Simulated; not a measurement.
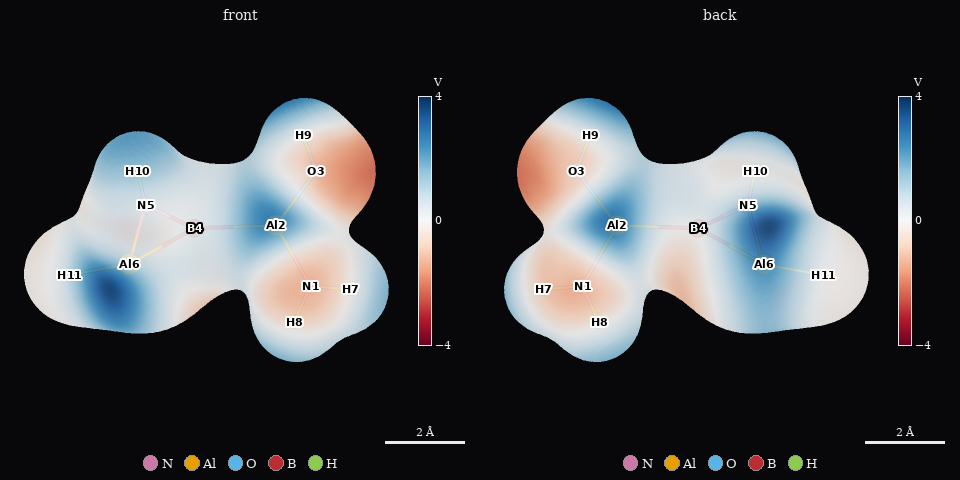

Figure 1: Al2BH5N2O (SMILES [NH2][Al]([OH])[B]1[NH][AlH]1). The electrostatic potential painted on the density surface at 0.004 e/bohr³, seen from the front and from behind; the colour scale runs from red (negative) to blue (positive).

Theory: RKS PBE-D4/def2-SVP.

Input

```
crystal:
  periodic: [false, false, false]
  atoms:
    - { symbol: "N", position_ang: [0.1134, -2.5954, -0.2267] }
    - { symbol: Al, position_ang: [0.8631, -0.842, -0.5172] }
    - { symbol: O, position_ang: [2.5657, -0.7195, -1.1232] }
    - { symbol: B, position_ang: [-0.1413, 0.8867, -0.1436] }
    - { symbol: "N", position_ang: [-0.3191, 2.4232, -0.0846] }
    - { symbol: Al, position_ang: [-1.9535, 1.8616, 0.5046] }
    - { symbol: H, position_ang: [-0.2224, -2.5744, 0.7611] }
    - { symbol: H, position_ang: [-0.7572, -2.5612, -0.836] }
    - { symbol: H, position_ang: [3.1459, -0.6872, -0.2397] }
    - { symbol: H, position_ang: [0.2072, 2.7294, 0.8082] }
    - { symbol: H, position_ang: [-3.4366, 2.0218, 1.1177] }
basis:
  gaussian: { orbitals: def2-SVP }
hamiltonian:
  xc: pbe
  dispersion: d4
relax:
  f_tol: 0.015
  max_steps: 40
output:
  orbitals: {}
```

Launched as:

```sh
dft run input.yaml --threads 2 --pin off --max-ram 3072MiB --backend cpu --events-out ev --progress --plain --runs-dir out
```

The fields are those of the relaxed geometry.

### Which sites attract a positive test charge, and which a negative one?

A positive charge is drawn to the negative regions and a negative charge to the positive ones. The most negative region (about −2.0 V) lies over O3, the most positive (about +3.5 V) over Al6. O3 is a likely acceptor of a hydrogen bond.

Cost: the PBE-D4/def2-SVP relaxation behind this (11 atoms in its input) took 90 s of wall time on 2 threads of Arm Neoverse N1, with a peak memory of 0.16 GiB. The host was shared, and the program was a development build.
